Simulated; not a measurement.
# Molecular dynamics of GaH₃Cl₂ (part 2 of 3)

Continued. System: GaH₃Cl₂. Method: RKS PBE/def2-SVP. It belongs to a series of runs on one base structure; here: dynamics from the highest image of the converged band.

Geometry of the input (Å):
```
Ga -0.0240  -0.3752  -0.1146
Cl -0.1132  0.0383  2.3576
H  1.3748  0.0531  -0.6484
Cl -1.9177  0.2066  -0.9744
H  -0.1677  -1.9007  0.6250
H  -0.1757  -1.2768  1.5931
```

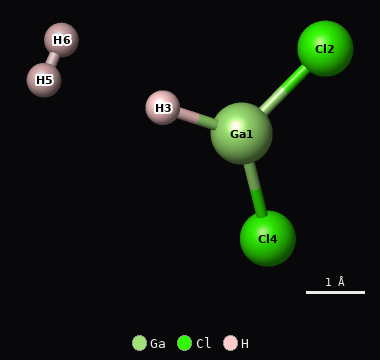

Fig. 1: The geometry at step 143 of the log (ball-and-stick view, seen at a tilt; atoms are numbered from 1 in the order of the input).

**Output, continued**
```
md step    88: t =    44.00 fs  T =  1957.8 K  F+E_penalty+E_count = -77441.12234455 eV  E_kin = 1.012248 eV  conserved = -77440.11009607 eV  (26 SCF iters)
md step    89: t =    44.50 fs  T =  1936.1 K  F+E_penalty+E_count = -77441.11100278 eV  E_kin = 1.001034 eV  conserved = -77440.10996861 eV  (27 SCF iters)
md step    90: t =    45.00 fs  T =  1912.2 K  F+E_penalty+E_count = -77441.09852451 eV  E_kin = 0.988705 eV  conserved = -77440.10981999 eV  (26 SCF iters)
md step    91: t =    45.50 fs  T =  1890.4 K  F+E_penalty+E_count = -77441.08717841 eV  E_kin = 0.977421 eV  conserved = -77440.10975730 eV  (26 SCF iters)
md step    92: t =    46.00 fs  T =  1872.4 K  F+E_penalty+E_count = -77441.07792132 eV  E_kin = 0.968094 eV  conserved = -77440.10982713 eV  (26 SCF iters)
md step    93: t =    46.50 fs  T =  1856.2 K  F+E_penalty+E_count = -77441.06970994 eV  E_kin = 0.959737 eV  conserved = -77440.10997249 eV  (26 SCF iters)
md step    94: t =    47.00 fs  T =  1837.9 K  F+E_penalty+E_count = -77441.06034439 eV  E_kin = 0.950259 eV  conserved = -77440.11008550 eV  (26 SCF iters)
md step    95: t =    47.50 fs  T =  1814.2 K  F+E_penalty+E_count = -77441.04808615 eV  E_kin = 0.937991 eV  conserved = -77440.11009495 eV  (24 SCF iters)
md step    96: t =    48.00 fs  T =  1784.7 K  F+E_penalty+E_count = -77441.03275339 eV  E_kin = 0.922746 eV  conserved = -77440.11000760 eV  (26 SCF iters)
md step    97: t =    48.50 fs  T =  1751.9 K  F+E_penalty+E_count = -77441.01566702 eV  E_kin = 0.905784 eV  conserved = -77440.10988284 eV  (26 SCF iters)
md step    98: t =    49.00 fs  T =  1719.3 K  F+E_penalty+E_count = -77440.99876039 eV  E_kin = 0.888972 eV  conserved = -77440.10978843 eV  (26 SCF iters)
md step    99: t =    49.50 fs  T =  1689.9 K  F+E_penalty+E_count = -77440.98351757 eV  E_kin = 0.873749 eV  conserved = -77440.10976896 eV  (26 SCF iters)
md step   100: t =    50.00 fs  T =  1664.1 K  F+E_penalty+E_count = -77440.97025715 eV  E_kin = 0.860425 eV  conserved = -77440.10983249 eV  (26 SCF iters)
md step   101: t =    50.50 fs  T =  1640.2 K  F+E_penalty+E_count = -77440.95800443 eV  E_kin = 0.848057 eV  conserved = -77440.10994789 eV  (26 SCF iters)
md step   102: t =    51.00 fs  T =  1614.8 K  F+E_penalty+E_count = -77440.94499045 eV  E_kin = 0.834937 eV  conserved = -77440.11005329 eV  (24 SCF iters)
md step   103: t =    51.50 fs  T =  1585.1 K  F+E_penalty+E_count = -77440.92962732 eV  E_kin = 0.819547 eV  conserved = -77440.11008079 eV  (24 SCF iters)
md step   104: t =    52.00 fs  T =  1550.3 K  F+E_penalty+E_count = -77440.91155339 eV  E_kin = 0.801556 eV  conserved = -77440.10999698 eV  (24 SCF iters)
md step   105: t =    52.50 fs  T =  1513.0 K  F+E_penalty+E_count = -77440.89210523 eV  E_kin = 0.782264 eV  conserved = -77440.10984083 eV  (24 SCF iters)
md step   106: t =    53.00 fs  T =  1477.6 K  F+E_penalty+E_count = -77440.87367967 eV  E_kin = 0.763964 eV  conserved = -77440.10971568 eV  (24 SCF iters)
md step   107: t =    53.50 fs  T =  1447.6 K  F+E_penalty+E_count = -77440.85818090 eV  E_kin = 0.748470 eV  conserved = -77440.10971098 eV  (24 SCF iters)
md step   108: t =    54.00 fs  T =  1423.2 K  F+E_penalty+E_count = -77440.84569476 eV  E_kin = 0.735872 eV  conserved = -77440.10982321 eV  (24 SCF iters)
md step   109: t =    54.50 fs  T =  1401.4 K  F+E_penalty+E_count = -77440.83453891 eV  E_kin = 0.724579 eV  conserved = -77440.10995987 eV  (24 SCF iters)
md step   110: t =    55.00 fs  T =  1378.3 K  F+E_penalty+E_count = -77440.82263774 eV  E_kin = 0.712617 eV  conserved = -77440.11002053 eV  (24 SCF iters)
md step   111: t =    55.50 fs  T =  1352.0 K  F+E_penalty+E_count = -77440.80903299 eV  E_kin = 0.699061 eV  conserved = -77440.10997188 eV  (24 SCF iters)
md step   112: t =    56.00 fs  T =  1324.0 K  F+E_penalty+E_count = -77440.79443506 eV  E_kin = 0.684584 eV  conserved = -77440.10985135 eV  (24 SCF iters)
md step   113: t =    56.50 fs  T =  1297.7 K  F+E_penalty+E_count = -77440.78068741 eV  E_kin = 0.670960 eV  conserved = -77440.10972780 eV  (24 SCF iters)
md step   114: t =    57.00 fs  T =  1276.6 K  F+E_penalty+E_count = -77440.76970712 eV  E_kin = 0.660046 eV  conserved = -77440.10966105 eV  (25 SCF iters)
md step   115: t =    57.50 fs  T =  1262.7 K  F+E_penalty+E_count = -77440.76253655 eV  E_kin = 0.652857 eV  conserved = -77440.10967958 eV  (24 SCF iters)
md step   116: t =    58.00 fs  T =  1255.4 K  F+E_penalty+E_count = -77440.75888745 eV  E_kin = 0.649115 eV  conserved = -77440.10977222 eV  (25 SCF iters)
md step   117: t =    58.50 fs  T =  1252.2 K  F+E_penalty+E_count = -77440.75731573 eV  E_kin = 0.647424 eV  conserved = -77440.10989208 eV  (24 SCF iters)
md step   118: t =    59.00 fs  T =  1249.4 K  F+E_penalty+E_count = -77440.75597384 eV  E_kin = 0.646003 eV  conserved = -77440.10997049 eV  (25 SCF iters)
md step   119: t =    59.50 fs  T =  1245.0 K  F+E_penalty+E_count = -77440.75368423 eV  E_kin = 0.643734 eV  conserved = -77440.10994987 eV  (25 SCF iters)
md step   120: t =    60.00 fs  T =  1239.7 K  F+E_penalty+E_count = -77440.75079987 eV  E_kin = 0.640972 eV  conserved = -77440.10982790 eV  (24 SCF iters)
md step   121: t =    60.50 fs  T =  1236.9 K  F+E_penalty+E_count = -77440.74919136 eV  E_kin = 0.639511 eV  conserved = -77440.10968063 eV  (25 SCF iters)
md step   122: t =    61.00 fs  T =  1240.7 K  F+E_penalty+E_count = -77440.75108800 eV  E_kin = 0.641473 eV  conserved = -77440.10961537 eV  (24 SCF iters)
md step   123: t =    61.50 fs  T =  1252.9 K  F+E_penalty+E_count = -77440.75746662 eV  E_kin = 0.647782 eV  conserved = -77440.10968414 eV  (24 SCF iters)
md step   124: t =    62.00 fs  T =  1271.6 K  F+E_penalty+E_count = -77440.76728727 eV  E_kin = 0.657453 eV  conserved = -77440.10983392 eV  (25 SCF iters)
md step   125: t =    62.50 fs  T =  1292.6 K  F+E_penalty+E_count = -77440.77826963 eV  E_kin = 0.668312 eV  conserved = -77440.10995731 eV  (24 SCF iters)
md step   126: t =    63.00 fs  T =  1312.3 K  F+E_penalty+E_count = -77440.78850347 eV  E_kin = 0.678523 eV  conserved = -77440.10998022 eV  (24 SCF iters)
md step   127: t =    63.50 fs  T =  1330.0 K  F+E_penalty+E_count = -77440.79758986 eV  E_kin = 0.687684 eV  conserved = -77440.10990562 eV  (24 SCF iters)
md step   128: t =    64.00 fs  T =  1347.8 K  F+E_penalty+E_count = -77440.80664036 eV  E_kin = 0.696849 eV  conserved = -77440.10979142 eV  (24 SCF iters)
md step   129: t =    64.50 fs  T =  1368.8 K  F+E_penalty+E_count = -77440.81741045 eV  E_kin = 0.707705 eV  conserved = -77440.10970579 eV  (25 SCF iters)
md step   130: t =    65.00 fs  T =  1395.5 K  F+E_penalty+E_count = -77440.83123191 eV  E_kin = 0.721537 eV  conserved = -77440.10969510 eV  (25 SCF iters)
md step   131: t =    65.50 fs  T =  1428.3 K  F+E_penalty+E_count = -77440.84827227 eV  E_kin = 0.738503 eV  conserved = -77440.10976894 eV  (26 SCF iters)
md step   132: t =    66.00 fs  T =  1465.0 K  F+E_penalty+E_count = -77440.86737827 eV  E_kin = 0.757480 eV  conserved = -77440.10989815 eV  (25 SCF iters)
md step   133: t =    66.50 fs  T =  1501.9 K  F+E_penalty+E_count = -77440.88654634 eV  E_kin = 0.776524 eV  conserved = -77440.11002228 eV  (25 SCF iters)
md step   134: t =    67.00 fs  T =  1535.3 K  F+E_penalty+E_count = -77440.90388137 eV  E_kin = 0.793809 eV  conserved = -77440.11007193 eV  (25 SCF iters)
md step   135: t =    67.50 fs  T =  1564.0 K  F+E_penalty+E_count = -77440.91865812 eV  E_kin = 0.808647 eV  conserved = -77440.11001062 eV  (25 SCF iters)
md step   136: t =    68.00 fs  T =  1589.8 K  F+E_penalty+E_count = -77440.93184562 eV  E_kin = 0.821973 eV  conserved = -77440.10987285 eV  (26 SCF iters)
md step   137: t =    68.50 fs  T =  1616.5 K  F+E_penalty+E_count = -77440.94554029 eV  E_kin = 0.835781 eV  conserved = -77440.10975949 eV  (25 SCF iters)
md step   138: t =    69.00 fs  T =  1647.2 K  F+E_penalty+E_count = -77440.96144686 eV  E_kin = 0.851684 eV  conserved = -77440.10976278 eV  (25 SCF iters)
md step   139: t =    69.50 fs  T =  1681.9 K  F+E_penalty+E_count = -77440.97950939 eV  E_kin = 0.869624 eV  conserved = -77440.10988516 eV  (25 SCF iters)
md step   140: t =    70.00 fs  T =  1717.2 K  F+E_penalty+E_count = -77440.99787445 eV  E_kin = 0.887837 eV  conserved = -77440.11003721 eV  (25 SCF iters)
md step   141: t =    70.50 fs  T =  1748.6 K  F+E_penalty+E_count = -77441.01421761 eV  E_kin = 0.904101 eV  conserved = -77440.11011675 eV  (26 SCF iters)
md step   142: t =    71.00 fs  T =  1773.9 K  F+E_penalty+E_count = -77441.02728001 eV  E_kin = 0.917194 eV  conserved = -77440.11008625 eV  (24 SCF iters)
md step   143: t =    71.50 fs  T =  1793.9 K  F+E_penalty+E_count = -77441.03748350 eV  E_kin = 0.927504 eV  conserved = -77440.10997929 eV  (25 SCF iters)
md step   144: t =    72.00 fs  T =  1811.4 K  F+E_penalty+E_count = -77441.04644601 eV  E_kin = 0.936581 eV  conserved = -77440.10986466 eV  (25 SCF iters)
md step   145: t =    72.50 fs  T =  1829.9 K  F+E_penalty+E_count = -77441.05593090 eV  E_kin = 0.946128 eV  conserved = -77440.10980329 eV  (25 SCF iters)
md step   146: t =    73.00 fs  T =  1851.0 K  F+E_penalty+E_count = -77441.06688022 eV  E_kin = 0.957055 eV  conserved = -77440.10982561 eV  (24 SCF iters)
md step   147: t =    73.50 fs  T =  1874.1 K  F+E_penalty+E_count = -77441.07892691 eV  E_kin = 0.969004 eV  conserved = -77440.10992294 eV  (24 SCF iters)
md step   148: t =    74.00 fs  T =  1896.3 K  F+E_penalty+E_count = -77441.09053503 eV  E_kin = 0.980485 eV  conserved = -77440.11004975 eV  (24 SCF iters)
md step   149: t =    74.50 fs  T =  1914.0 K  F+E_penalty+E_count = -77441.09972891 eV  E_kin = 0.989591 eV  conserved = -77440.11013749 eV  (24 SCF iters)
md step   150: t =    75.00 fs  T =  1924.5 K  F+E_penalty+E_count = -77441.10516594 eV  E_kin = 0.995039 eV  conserved = -77440.11012648 eV  (24 SCF iters)
md step   151: t =    75.50 fs  T =  1928.3 K  F+E_penalty+E_count = -77441.10703222 eV  E_kin = 0.997022 eV  conserved = -77440.11001065 eV  (25 SCF iters)
md step   152: t =    76.00 fs  T =  1928.7 K  F+E_penalty+E_count = -77441.10709256 eV  E_kin = 0.997231 eV  conserved = -77440.10986141 eV  (25 SCF iters)
md step   153: t =    76.50 fs  T =  1929.8 K  F+E_penalty+E_count = -77441.10758918 eV  E_kin = 0.997802 eV  conserved = -77440.10978702 eV  (25 SCF iters)
md step   154: t =    77.00 fs  T =  1933.7 K  F+E_penalty+E_count = -77441.10962094 eV  E_kin = 0.999777 eV  conserved = -77440.10984401 eV  (25 SCF iters)
md step   155: t =    77.50 fs  T =  1938.6 K  F+E_penalty+E_count = -77441.11230876 eV  E_kin = 1.002323 eV  conserved = -77440.10998535 eV  (25 SCF iters)
md step   156: t =    78.00 fs  T =  1940.6 K  F+E_penalty+E_count = -77441.11349568 eV  E_kin = 1.003392 eV  conserved = -77440.11010351 eV  (24 SCF iters)
md step   157: t =    78.50 fs  T =  1936.5 K  F+E_penalty+E_count = -77441.11134962 eV  E_kin = 1.001229 eV  conserved = -77440.11012045 eV  (24 SCF iters)
md step   158: t =    79.00 fs  T =  1925.4 K  F+E_penalty+E_count = -77441.10555461 eV  E_kin = 0.995518 eV  conserved = -77440.11003611 eV  (24 SCF iters)
md step   159: t =    79.50 fs  T =  1909.8 K  F+E_penalty+E_count = -77441.09736206 eV  E_kin = 0.987455 eV  conserved = -77440.10990718 eV  (25 SCF iters)
md step   160: t =    80.00 fs  T =  1893.4 K  F+E_penalty+E_count = -77441.08874455 eV  E_kin = 0.978942 eV  conserved = -77440.10980303 eV  (25 SCF iters)
md step   161: t =    80.50 fs  T =  1879.0 K  F+E_penalty+E_count = -77441.08131208 eV  E_kin = 0.971540 eV  conserved = -77440.10977217 eV  (25 SCF iters)
md step   162: t =    81.00 fs  T =  1867.8 K  F+E_penalty+E_count = -77441.07553643 eV  E_kin = 0.965710 eV  conserved = -77440.10982662 eV  (26 SCF iters)
md step   163: t =    81.50 fs  T =  1857.9 K  F+E_penalty+E_count = -77441.07055533 eV  E_kin = 0.960615 eV  conserved = -77440.10993993 eV  (26 SCF iters)
md step   164: t =    82.00 fs  T =  1846.2 K  F+E_penalty+E_count = -77441.06460710 eV  E_kin = 0.954555 eV  conserved = -77440.11005213 eV  (24 SCF iters)
md step   165: t =    82.50 fs  T =  1829.4 K  F+E_penalty+E_count = -77441.05597458 eV  E_kin = 0.945881 eV  conserved = -77440.11009379 eV  (24 SCF iters)
md step   166: t =    83.00 fs  T =  1806.5 K  F+E_penalty+E_count = -77441.04405601 eV  E_kin = 0.934031 eV  conserved = -77440.11002537 eV  (24 SCF iters)
md step   167: t =    83.50 fs  T =  1779.5 K  F+E_penalty+E_count = -77441.02993451 eV  E_kin = 0.920057 eV  conserved = -77440.10987764 eV  (25 SCF iters)
md step   168: t =    84.00 fs  T =  1752.5 K  F+E_penalty+E_count = -77441.01586685 eV  E_kin = 0.906117 eV  conserved = -77440.10974973 eV  (25 SCF iters)
md step   169: t =    84.50 fs  T =  1729.2 K  F+E_penalty+E_count = -77441.00378831 eV  E_kin = 0.894052 eV  conserved = -77440.10973624 eV  (24 SCF iters)
md step   170: t =    85.00 fs  T =  1709.8 K  F+E_penalty+E_count = -77440.99390518 eV  E_kin = 0.884061 eV  conserved = -77440.10984467 eV  (25 SCF iters)
md step   171: t =    85.50 fs  T =  1691.5 K  F+E_penalty+E_count = -77440.98458564 eV  E_kin = 0.874598 eV  conserved = -77440.10998793 eV  (25 SCF iters)
md step   172: t =    86.00 fs  T =  1670.3 K  F+E_penalty+E_count = -77440.97365015 eV  E_kin = 0.863588 eV  conserved = -77440.11006216 eV  (25 SCF iters)
md step   173: t =    86.50 fs  T =  1643.8 K  F+E_penalty+E_count = -77440.95993245 eV  E_kin = 0.849907 eV  conserved = -77440.11002591 eV  (25 SCF iters)
md step   174: t =    87.00 fs  T =  1613.1 K  F+E_penalty+E_count = -77440.94394921 eV  E_kin = 0.834038 eV  conserved = -77440.10991115 eV  (25 SCF iters)
md step   175: t =    87.50 fs  T =  1581.4 K  F+E_penalty+E_count = -77440.92744928 eV  E_kin = 0.817663 eV  conserved = -77440.10978611 eV  (25 SCF iters)
md step   176: t =    88.00 fs  T =  1552.4 K  F+E_penalty+E_count = -77440.91236815 eV  E_kin = 0.802655 eV  conserved = -77440.10971337 eV  (24 SCF iters)
md step   177: t =    88.50 fs  T =  1528.2 K  F+E_penalty+E_count = -77440.89983991 eV  E_kin = 0.790115 eV  conserved = -77440.10972508 eV  (26 SCF iters)
md step   178: t =    89.00 fs  T =  1508.3 K  F+E_penalty+E_count = -77440.88968054 eV  E_kin = 0.779866 eV  conserved = -77440.10981421 eV  (25 SCF iters)
md step   179: t =    89.50 fs  T =  1490.3 K  F+E_penalty+E_count = -77440.88049971 eV  E_kin = 0.770563 eV  conserved = -77440.10993659 eV  (25 SCF iters)
md step   180: t =    90.00 fs  T =  1470.7 K  F+E_penalty+E_count = -77440.87040969 eV  E_kin = 0.760386 eV  conserved = -77440.11002411 eV  (25 SCF iters)
md step   181: t =    90.50 fs  T =  1446.8 K  F+E_penalty+E_count = -77440.85809453 eV  E_kin = 0.748079 eV  conserved = -77440.11001546 eV  (25 SCF iters)
md step   182: t =    91.00 fs  T =  1419.3 K  F+E_penalty+E_count = -77440.84372833 eV  E_kin = 0.733827 eV  conserved = -77440.10990179 eV  (25 SCF iters)
md step   183: t =    91.50 fs  T =  1391.2 K  F+E_penalty+E_count = -77440.82906736 eV  E_kin = 0.719315 eV  conserved = -77440.10975188 eV  (25 SCF iters)
md step   184: t =    92.00 fs  T =  1366.8 K  F+E_penalty+E_count = -77440.81638521 eV  E_kin = 0.706711 eV  conserved = -77440.10967435 eV  (25 SCF iters)
md step   185: t =    92.50 fs  T =  1348.3 K  F+E_penalty+E_count = -77440.80684676 eV  E_kin = 0.697118 eV  conserved = -77440.10972917 eV  (25 SCF iters)
md step   186: t =    93.00 fs  T =  1334.0 K  F+E_penalty+E_count = -77440.79962492 eV  E_kin = 0.689753 eV  conserved = -77440.10987173 eV  (25 SCF iters)
md step   187: t =    93.50 fs  T =  1320.1 K  F+E_penalty+E_count = -77440.79255729 eV  E_kin = 0.682563 eV  conserved = -77440.10999449 eV  (25 SCF iters)
md step   188: t =    94.00 fs  T =  1303.1 K  F+E_penalty+E_count = -77440.78375012 eV  E_kin = 0.673733 eV  conserved = -77440.11001753 eV  (25 SCF iters)
md step   189: t =    94.50 fs  T =  1282.0 K  F+E_penalty+E_count = -77440.77280798 eV  E_kin = 0.662871 eV  conserved = -77440.10993725 eV  (25 SCF iters)
md step   190: t =    95.00 fs  T =  1259.3 K  F+E_penalty+E_count = -77440.76093085 eV  E_kin = 0.651121 eV  conserved = -77440.10980962 eV  (25 SCF iters)
md step   191: t =    95.50 fs  T =  1238.6 K  F+E_penalty+E_count = -77440.75008453 eV  E_kin = 0.640380 eV  conserved = -77440.10970405 eV  (25 SCF iters)
md step   192: t =    96.00 fs  T =  1222.8 K  F+E_penalty+E_count = -77440.74191151 eV  E_kin = 0.632241 eV  conserved = -77440.10967072 eV  (21 SCF iters)
md step   193: t =    96.50 fs  T =  1213.1 K  F+E_penalty+E_count = -77440.73693278 eV  E_kin = 0.627209 eV  conserved = -77440.10972338 eV  (22 SCF iters)
md step   194: t =    97.00 fs  T =  1207.8 K  F+E_penalty+E_count = -77440.73432599 eV  E_kin = 0.624489 eV  conserved = -77440.10983655 eV  (25 SCF iters)
md step   195: t =    97.50 fs  T =  1203.7 K  F+E_penalty+E_count = -77440.73233785 eV  E_kin = 0.622386 eV  conserved = -77440.10995165 eV  (25 SCF iters)
md step   196: t =    98.00 fs  T =  1197.6 K  F+E_penalty+E_count = -77440.72921193 eV  E_kin = 0.619213 eV  conserved = -77440.10999896 eV  (24 SCF iters)
md step   197: t =    98.50 fs  T =  1188.2 K  F+E_penalty+E_count = -77440.72426335 eV  E_kin = 0.614326 eV  conserved = -77440.10993746 eV  (25 SCF iters)
md step   198: t =    99.00 fs  T =  1177.2 K  F+E_penalty+E_count = -77440.71847247 eV  E_kin = 0.608677 eV  conserved = -77440.10979563 eV  (25 SCF iters)
```

Run time: the PBE/def2-SVP dynamics run behind this (6 atoms in its input) took 7 min (wall time) on one thread of Arm Neoverse V1, with a peak memory of 0.12 GiB. The command was `dft run input.yaml --threads 1 --pin off --max-ram 2048MiB --backend cpu --events-out ev --progress --plain --runs-dir out`. The host was shared, so the time is rough. The program was a development build.
